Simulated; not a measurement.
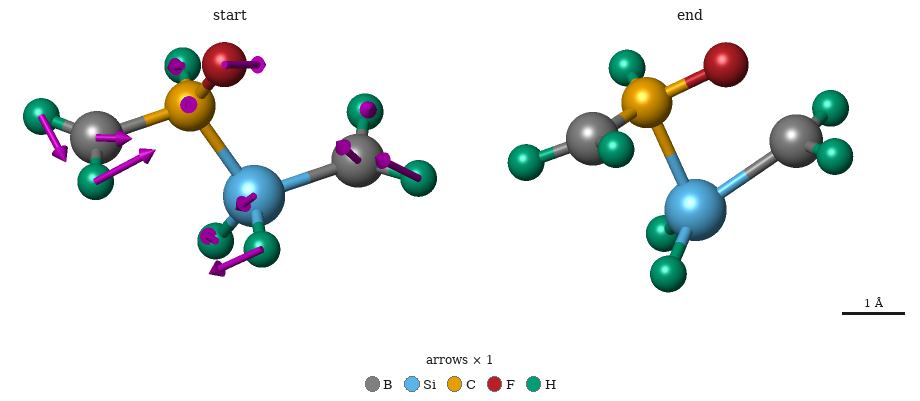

The structure of CH₇B₂FSi (coarse preliminary run) before (left) and after (right) a relaxation, at one scale. The purple arrows give the displacements, at their true length.

The picture is a ball-and-stick view, seen at a tilt.

The start comes from a force field.

The calculation used RKS PBE-D4/def2-SVP. Set-up: force threshold 0.03 eV/Å; at most 200 steps.

Q: What changed between the two?

A: The energy falls by 111.1 kJ/mol in 21 accepted moves (23 points after the start). The largest force component goes from 3.6 to 0.017 eV/Å. The line search rejected the trial steps at points 12, 22 of the run, counted from 0. An H atom moves most after the best rigid fit: 1.30 Å. By element the largest moves are H 1.30 Å, F 1.20 Å, B 0.76 Å, Si 0.56 Å, C 0.40 Å. Some distances before and after: B–F 3.435 → 1.784 Å, B–C 1.656 → 1.502 Å, C–F 1.354 → 1.499 Å, B–Si 1.896 → 2.033 Å. Bond angles that change, for instance: B–Si–C 110.3° → 77.6°, B–C–H 106.2° → 126.8°, B–Si–H 106.3° → 126.4°. Among other motions, groups turn about C–Si by about 50°.

Timing: the run behind this (12 atoms in its input) took 26 s (wall time) on 4 threads of Arm Neoverse V2. Launch command: `dft run in.yaml --threads 4 --pin off --events-out ev --progress --plain --max-ram 10444MiB`. The host was shared, so the time is rough. The program was a development build.
